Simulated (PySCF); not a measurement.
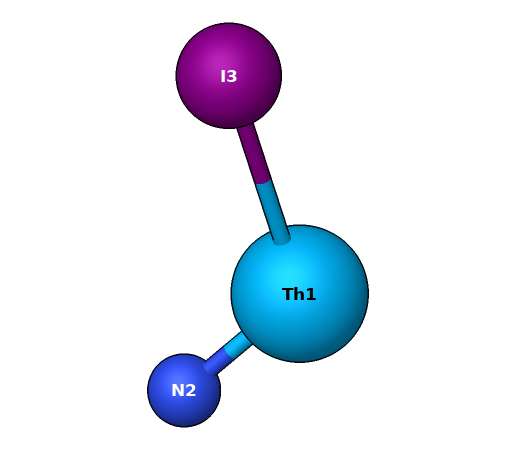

Every bond is drawn as one stick. Charge 0, singlet. The computed structure is the end point of a PBE0/RSC97/def2-TZVP with core potentials optimisation. Computed with PBE0/RSC97/def2-TZVP, core potentials on I, Th (PySCF 2.14.0).

List the Mayer bond orders of Th1–N2, Th1–I3.

```csv
bond,Mayer order,length (Å)
Th1–N2,3.01,1.795
Th1–I3,1.00,3.042
```

The search tried a few shapes and spins; others may lie lower.

Timing: the PySCF run behind this (3 atoms in its input) needed 3 min on 8 threads (processor not recorded).
